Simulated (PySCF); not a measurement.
# Run report: SiHF$_{3}$, excited-state calculation

The run: excited-state calculation of SiHF$_{3}$, SMILES F[SiH](F)F. Method and program: TDDFT PBE0/def2-SVPD, vertical, gas phase, core orbitals frozen in the response (PySCF 2.14.0).

The geometry comes from this level: GFN2-xTB.

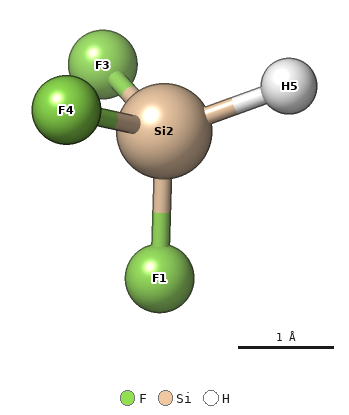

The input geometry (ball-and-stick view, seen at a tilt; atoms are numbered from 1 in the order of the input). Bond lengths as drawn: F–Si 1.58 Å and H–Si 1.43 Å.

Input:
```
{"job": {"kind": "uv", "xc": "PBE0", "basis": "def2-SVPD", "nstates": 6, "ntriplets": 2}, "charge": 0, "multiplicity": 1}
F     -0.445119     1.347650    -0.619989
Si    -0.010021     0.002009     0.084952
F     -0.820271    -1.137153    -0.651606
F      1.498395    -0.223314    -0.328507
H     -0.214362     0.013660     1.497966
```

The first line tells a small driver script what to run in PySCF; the rest is the geometry in Å.

Command:
```bash
OMP_NUM_THREADS=1 python <driver script> task.json out
```

Output:
```
coarse grid: 5504 points
cycle   1  E = -588.9228597442  dE =  3.412e-01  |g| = 7.543e-01  |ddm| = 2.938e+00
cycle   2  E = -588.8176811654  dE =  1.052e-01  |g| = 1.121e+00  |ddm| = 1.645e+00
cycle   3  E = -589.0200109621  dE = -2.023e-01  |g| = 2.883e-02  |ddm| = 8.280e-01
cycle   4  E = -589.0201581860  dE = -1.472e-04  |g| = 6.699e-03  |ddm| = 7.412e-02
cycle   5  E = -589.0201670836  dE = -8.898e-06  |g| = 1.895e-04  |ddm| = 1.604e-02
final grid: 52112 points
cycle   6  E = -589.0919187830  dE = -9.108e-06  |g| = 9.021e-04  |ddm| = 2.749e-02
cycle   7  E = -589.0919187408  dE =  4.222e-08  |g| = 1.078e-03  |ddm| = 1.801e-03
cycle   8  E = -589.0919189207  dE = -1.799e-07  |g| = 1.136e-04  |ddm| = 7.943e-04
cycle   9  E = -589.0919189226  dE = -1.902e-09  |g| = 2.044e-05  |ddm| = 1.276e-04
cycle  10  E = -589.0919189226  dE = -5.059e-11  |g| = 1.407e-05  |ddm| = 2.686e-05
```

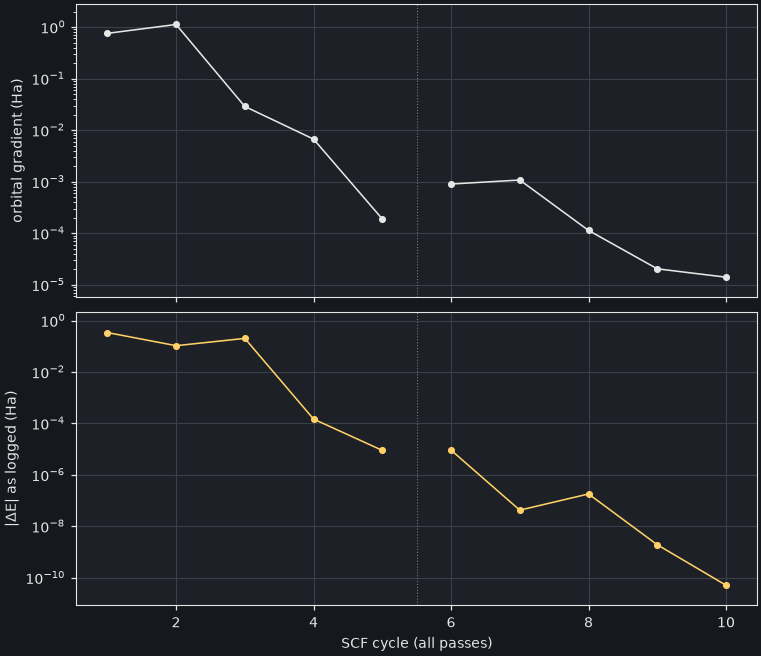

Convergence of the self-consistent field: orbital gradient and size of the energy change against the SCF cycle. The dotted line marks the change from a coarse to the final integration grid. The first 5 cycles use a coarse grid, the final grid takes over at cycle 6, and the field converges after 10 cycles in all.

```
converged SCF energy = -589.0919189226

Static polarisability (au): isotropic 23.713, principal 23.494 23.508 24.135

Singlet excitations
state   eV       nm        f      main configurations
  1  10.7129    115.7   0.08663   H->L 0.92
  2  10.7186    115.7   0.08614   H->L+1 0.92
  3  11.3325    109.4   0.05403   H->L+2 0.98
  4  11.3825    108.9   0.04838   H-1->L 0.90
  5  11.3889    108.9   0.04791   H-1->L+1 0.90
  6  11.4718    108.1   0.00013   H-1->L+2 0.69, H-3->L 0.11, H-2->L+1 0.10

Triplet excitations (Tamm-Dancoff, eV): 9.6559 9.6620
```

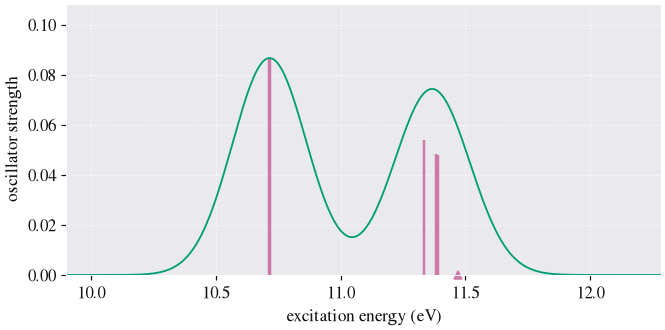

Computed excitations as sticks (degenerate states added up, dark ones marked on the axis), with a Gaussian envelope of 0.35 eV full width at half maximum, scaled to the tallest. Of the 6 states the lowest lies at 10.71 eV (f = 0.087); the strongest line is at 10.71 eV, or 116 nm (f = 0.087).

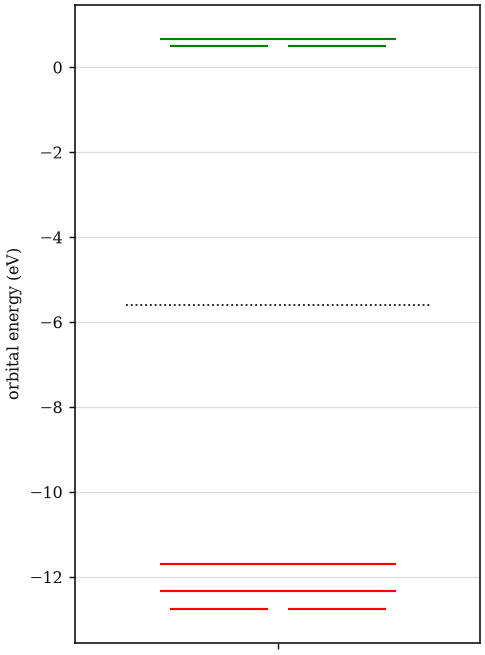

Orbital energies near the frontier; the dotted line parts filled from empty levels, and levels within 0.02 eV of each other stand side by side. Highest filled −11.70 eV, lowest empty 0.49 eV, 12.19 eV apart.

Key numbers:

```tsv
quantity	value
outcome	converged
total energy	−589.091919 hartree
HOMO	−11.70 eV
LUMO	0.49 eV
dipole moment	1.98 D
mean polarisability	23.71 a.u.
lowest singlet excitation	10.71 eV
hardware	1 CPU thread, shared host
wall time	6.9 s
peak memory	0.42 GiB
```

Hardware used: one thread of Arm Neoverse N1. The machine was shared with other jobs.
